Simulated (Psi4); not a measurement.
Run report: TiHCl3O, geometry relaxation (part 1 of 3)

System: TiHCl3O, SMILES Cl[Ti](Cl)(Cl)O.
Method: PBE0/def2-TZVP, RKS, dispersion D4 (Psi4 1.11).

The geometry comes from this level: PBE0-D4/def2-TZVP.

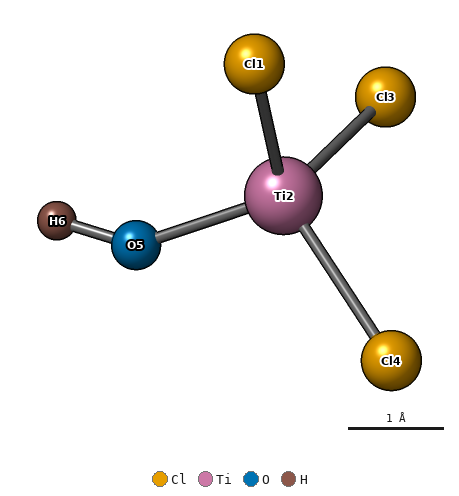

Fig. 1: The starting structure (ball-and-stick view, seen at a tilt; atoms are numbered from 1 in the order of the input). Sticks mark near contacts. Bond lengths as drawn: Cl–Ti 2.18 Å, H–O 0.96 Å and O–Ti 1.74 Å.

Key numbers:

| quantity | value |
| --- | --- |
| outcome | converged |
| total energy | −2305.505003 hartree |
| dispersion energy | −0.007062 hartree |
| basis functions | 193 |
| HOMO | −9.26 eV |
| LUMO | −3.26 eV |
| dipole moment | 2.60 D |
| hardware | 1 thread of Intel Xeon (Granite Rapids), 64 GiB of memory available, shared host |
| wall time | 23 s |
| peak memory | 1 GiB |

Input (job.dat):
```
memory 1.6 GB

molecule mol {
  0 1
  Cl
  Ti 1 R2
  Cl 2 R3 1 A3
  Cl 2 R4 3 A4 1 D4
  O 2 R5 3 A5 1 D5
  H 5 R6 2 A6 3 D6

  R2 = 2.178993
  R3 = 2.178883
  A3 = 108.52943
  R4 = 2.17971
  A4 = 110.27077
  D4 = -120.8943
  R5 = 1.744728
  A5 = 109.12654
  D5 = 118.83634
  R6 = 0.957836
  A6 = 146.86831
  D6 = -58.12783
}

set basis def2-TZVP
set geom_maxiter 60

result, w = optimize('pbe0-d4', return_wfn=True)
```

Command:
```bash
psi4 -n 1 job.dat job.out
```

The program's output:
```
Psi4 1.11 release

gradient() will perform analytic gradient computation.

   => Loading Basis Set <=

    Name: DEF2-TZVP
    Role: ORBITAL
    Keyword: BASIS

   => PBE0-D4(BJ,EEQ)ATM: Empirical Dispersion <=

        a1 =       0.400856
        a2 =       5.029288
       alp =      16.000000
        s6 =       1.000000
        s8 =       1.200655
        s9 =       1.000000
        ga =       3.000000
        gc =       2.000000
        wf =       6.000000

         ---------------------------------------------------------
                                   SCF
                              RKS Reference
                        1 Threads,   1525 MiB Core
         ---------------------------------------------------------

  ==> Geometry <==

    Molecular point group: c1
    Full point group: C1

    Geometry (in Angstrom), charge = 0, multiplicity = 1:

       Center              X                  Y                   Z               Mass
    ------------   -----------------  -----------------  -----------------  -----------------
         CL          -0.210995079839     0.129624685808    -2.085859811011    34.968852682000
         TI          -0.210995079839     0.129624685808     0.093133188989    47.947941980000
         CL          -0.210995079839    -1.936306210119     0.785564168178    34.968852682000
         CL           1.543604482317     1.179292560776     0.848588953970    34.968852682000
         O           -1.655007484633     0.924318405116     0.665292136554    15.994914619570
         H           -2.612638774106     0.932147272268     0.683480736201     1.007825032230

  Running in c1 symmetry.

  Rotational constants: A =      0.05330  B =      0.05219  C =      0.03794 [cm^-1]
  Rotational constants: A =   1597.97072  B =   1564.55103  C =   1137.40558 [MHz]
  Nuclear repulsion =  537.727189304694207

  Charge       = 0
  Multiplicity = 1
  Electrons    = 82
  Nalpha       = 41
  Nbeta        = 41

  ==> Algorithm <==

  SCF Algorithm Type is DF.
  DIIS enabled.
  MOM disabled.
  Fractional occupation disabled.
  Guess Type is SAD.
  Energy threshold   = 1.00e-08
  Density threshold  = 1.00e-08
  Integral threshold = 1.00e-12

  ==> Primary Basis <==

  Basis Set: DEF2-TZVP
    Blend: DEF2-TZVP
    Number of shells: 69
    Number of basis functions: 193
    Number of Cartesian functions: 220
    Spherical Harmonics?: true
    Max angular momentum: 3

  ==> DFT Potential <==

   => LibXC <=

    Version 7.1.2

   => Composite Functional: PBE0-D4BJEEQATM <=

    PBE0-d4bjeeqatm Hyb-GGA Exchange-Correlation Functional

    Deriv               =              1
    GGA                 =           TRUE
    Meta                =          FALSE

    Exchange Hybrid     =           TRUE
    MP2 Hybrid          =          FALSE

   => Exchange Functionals <=

    0.7500   Perdew, Burke & Ernzerhof

   => Exact (HF) Exchange <=

    0.2500               HF

   => Correlation Functionals <=

    1.0000   Perdew, Burke & Ernzerhof

   => LibXC Density Thresholds  <==

    XC_HYB_GGA_XC_PBEH:  1.00E-15

   => Molecular Quadrature <=

    Radial Scheme          =       TREUTLER
    Pruning Scheme         =           NONE
    Nuclear Scheme         =       TREUTLER

    Blocking Scheme        =         OCTREE
    BS radius alpha        =              1
    Pruning alpha          =              1
    Radial Points          =             75
    Spherical Points       =            302
    Total Points           =         130169
    Total Blocks           =           1074
    Max Points             =            256
    Max Functions          =            175
    Weights Tolerance      =       1.00E-15

   => Loading Basis Set <=

    Name: (DEF2-TZVP AUX)
    Role: JKFIT
    Keyword: DF_BASIS_SCF

  ==> Integral Setup <==

  DFHelper Memory: AOs need 0.206 GiB; user supplied 0.657 GiB.
  SCF_SUBTYPE=INCORE selected. In-core MEM_DF algorithm will be used.
  Using in-core AOs.

  ==> MemDFJK: Density-Fitted J/K Matrices <==

    J tasked:                   Yes
    K tasked:                   Yes
    wK tasked:                   No
    Memory [MiB]:               672
    Algorithm:                 Core
    Schwarz Cutoff:           1E-12
    Mask sparsity (%):       7.4364
    Fitting Condition:        1E-10

   => Auxiliary Basis Set <=

  Basis Set: (DEF2-TZVP AUX)
    Blend: DEF2-UNIVERSAL-JKFIT
    Number of shells: 203
    Number of basis functions: 743
    Number of Cartesian functions: 955
    Spherical Harmonics?: true
    Max angular momentum: 6

  Cached 100.0% of DFT collocation blocks in 0.461 [GiB].

  Minimum eigenvalue in the overlap matrix is 2.7636787899E-03.
  Reciprocal condition number of the overlap matrix is 5.3158064838E-04.
    Using symmetric orthogonalization.

  ==> Pre-Iterations <==

  SCF Guess: Superposition of Atomic Densities via on-the-fly atomic UHF (no occupation information).

   -------------------------
    Irrep   Nso     Nmo
   -------------------------
     A        193     193
   -------------------------
    Total     193     193
   -------------------------

  ==> Iterations <==

                           Total Energy        Delta E     RMS |[F,P]|

   @DF-RKS iter SAD: -2304.95564434710741   -2.30496e+03   0.00000e+00
   @DF-RKS iter   1: -2305.22624505183512   -2.70601e-01   4.79070e-03 DIIS/ADIIS
   @DF-RKS iter   2: -2300.54925256193837    4.67699e+00   2.01086e-02 DIIS/ADIIS
   @DF-RKS iter   3: -2305.39430723955002   -4.84505e+00   2.90631e-03 DIIS/ADIIS
   @DF-RKS iter   4: -2305.42008871639564   -2.57815e-02   2.33501e-03 DIIS/ADIIS
   @DF-RKS iter   5: -2305.50299616117263   -8.29074e-02   3.52731e-04 DIIS/ADIIS
   @DF-RKS iter   6: -2305.50495165658594   -1.95550e-03   5.68920e-05 DIIS
   @DF-RKS iter   7: -2305.50499360657659   -4.19500e-05   2.23792e-05 DIIS
   @DF-RKS iter   8: -2305.50500248445633   -8.87788e-06   3.69283e-06 DIIS
   @DF-RKS iter   9: -2305.50500270791781   -2.23461e-07   1.97129e-06 DIIS
   @DF-RKS iter  10: -2305.50500278085701   -7.29392e-08   6.08236e-07 DIIS
   @DF-RKS iter  11: -2305.50500278895515   -8.09814e-09   1.14966e-07 DIIS
   @DF-RKS iter  12: -2305.50500278924301   -2.87855e-10   4.12411e-08 DIIS
   @DF-RKS iter  13: -2305.50500278927393   -3.09228e-11   7.23863e-09 DIIS
  Energy and wave function converged.

  ==> Post-Iterations <==

   Electrons on quadrature grid:
      Ntotal   =   82.0000104183 ; deviation = 1.042e-05

    Orbital Energies [Eh]
    ---------------------

    Doubly Occupied:

       1A   -179.221061     2A   -101.710774     3A   -101.710616
       4A   -101.708269     5A    -20.111760     6A    -19.259998
       7A    -16.791484     8A    -16.791022     9A    -16.790934
      10A     -9.538271    11A     -9.538113    12A     -9.535795
      13A     -7.267869    14A     -7.267713    15A     -7.266236
      16A     -7.266080    17A     -7.265983    18A     -7.265818
      19A     -7.265471    20A     -7.263799    21A     -7.263384
      22A     -2.513884    23A     -1.617382    24A     -1.608996
      25A     -1.608591    26A     -1.045851    27A     -0.845009
      28A     -0.837073    29A     -0.835485    30A     -0.568541
      31A     -0.421123    32A     -0.418877    33A     -0.410755
      34A     -0.400235    35A     -0.398693    36A     -0.380720
      37A     -0.377226    38A     -0.372889    39A     -0.347899
      40A     -0.346789    41A     -0.340209

    Virtual:

      42A     -0.119835    43A     -0.115893    44A     -0.092843
      45A     -0.086589    46A     -0.075357    47A     -0.001355
      48A      0.056158    49A      0.110826    50A      0.113123
      51A      0.115049    52A      0.133017    53A      0.138701
      54A      0.160878    55A      0.161544    56A      0.177022
      57A      0.200974    58A      0.305609    59A      0.313501
      60A      0.314257    61A      0.325391    62A      0.337554
      63A      0.337700    64A      0.344862    65A      0.345423
      66A      0.361411    67A      0.392771    68A      0.416676
      69A      0.419572    70A      0.422924    71A      0.427928
      72A      0.430752    73A      0.449132    74A      0.462292
      75A      0.482186    76A      0.502902    77A      0.505337
      78A      0.512346    79A      0.516101    80A      0.550919
      81A      0.556678    82A      0.562153    83A      0.599151
      84A      0.616126    85A      0.663031    86A      0.670847
      87A      0.677342    88A      0.720634    89A      0.810343
      90A      0.849478    91A      0.888205    92A      1.010718
      93A      1.022631    94A      1.073061    95A      1.158189
      96A      1.183095    97A      1.213699    98A      1.248383
      99A      1.339057   100A      1.380698   101A      1.422225
     102A      1.454385   103A      1.494274   104A      1.556515
     105A      1.566250   106A      1.602594   107A      1.694322
     108A      1.730105   109A      1.749864   110A      1.761124
     111A      1.768421   112A      1.774670   113A      1.780654
     114A      1.780961   115A      1.801021   116A      1.817952
     117A      1.826727   118A      1.837706   119A      1.846604
     120A      1.851649   121A      1.879171   122A      1.893344
     123A      1.907332   124A      1.912642   125A      1.924517
     126A      1.928188   127A      1.969909   128A      1.986019
     129A      2.000966   130A      2.023993   131A      2.059195
     132A      2.076431   133A      2.076520   134A      2.076857
     135A      2.077885   136A      2.079167   137A      2.082051
     138A      2.103809   139A      2.109083   140A      2.160244
     141A      2.164592   142A      2.187356   143A      2.247014
     144A      2.253041   145A      2.259771   146A      2.267682
     147A      2.286831   148A      2.288587   149A      2.320832
     150A      2.334987   151A      2.346288   152A      2.360412
     153A      2.383015   154A      2.388281   155A      2.407202
     156A      2.414536   157A      2.417991   158A      2.460977
     159A      2.462334   160A      2.601304   161A      2.714849
     162A      2.753953   163A      2.901090   164A      3.058511
     165A      3.180584   166A      3.189977   167A      3.778408
     168A      3.881890   169A      5.086726   170A      5.089103
     171A      5.147619   172A      5.185683   173A      5.441533
     174A      5.660587   175A      6.246038   176A      6.272253
     177A      6.325085   178A      6.495594   179A      6.717004
     180A      7.096937   181A     10.751967   182A     10.757916
     183A     10.762340   184A     10.775895   185A     10.816260
     186A     10.821866   187A     10.917649   188A     10.962674
     189A     10.970738   190A     25.033739   191A     25.071606
     192A     25.127446   193A     43.665284

    Final Occupation by Irrep:
              A
    DOCC [    41 ]
    NA   [    41 ]
    NB   [    41 ]

  @DF-RKS Final Energy: -2305.50500278927393

   => Energetics <=

    Nuclear Repulsion Energy =            537.7271893046942068
    One-Electron Energy =               -4246.7719300136095626
    Two-Electron Energy =                1505.6084204925266476
    DFT Exchange-Correlation Energy =    -102.0616194164990134
    Empirical Dispersion Energy =          -0.0070631563860774
    VV10 Nonlocal Energy =                  0.0000000000000000
    Total Energy =                      -2305.5050027892739308

Computation Completed

Properties will be evaluated at   0.000000,   0.000000,   0.000000 [a0]

Properties computed using the SCF density matrix

 Multipole Moments:

 ------------------------------------------------------------------------------------
     Multipole            Electronic (a.u.)      Nuclear  (a.u.)        Total (a.u.)
 ------------------------------------------------------------------------------------

 L = 1.  Multiply by 2.5417464519 to convert [e a0] to [Debye]
 Dipole X            :          1.7046294           -2.6969168           -0.9922874
 Dipole Y            :         -0.7696000            0.9690992            0.1994992
 Dipole Z            :         -0.5568478            0.7100349            0.1531871
 Magnitude           :                                                    1.0236701

 ------------------------------------------------------------------------------------

	total time  =         10 seconds =       0.17 minutes

         ------------------------------------------------------------
                                   SCF GRAD
         ------------------------------------------------------------

  ==> Geometry <==

    Molecular point group: c1
    Full point group: C1

    Geometry (in Angstrom), charge = 0, multiplicity = 1:

       Center              X                  Y                   Z               Mass
    ------------   -----------------  -----------------  -----------------  -----------------
         CL          -0.210995079839     0.129624685808    -2.085859811011    34.968852682000
         TI          -0.210995079839     0.129624685808     0.093133188989    47.947941980000
         CL          -0.210995079839    -1.936306210119     0.785564168178    34.968852682000
         CL           1.543604482317     1.179292560776     0.848588953970    34.968852682000
         O           -1.655007484633     0.924318405116     0.665292136554    15.994914619570
         H           -2.612638774106     0.932147272268     0.683480736201     1.007825032230

  Nuclear repulsion =  537.727189304694207

  ==> Basis Set <==

  Basis Set: DEF2-TZVP
    Blend: DEF2-TZVP
    Number of shells: 69
    Number of basis functions: 193
    Number of Cartesian functions: 220
    Spherical Harmonics?: true
    Max angular momentum: 3

  ==> DFJKGrad: Density-Fitted SCF Gradients <==
```
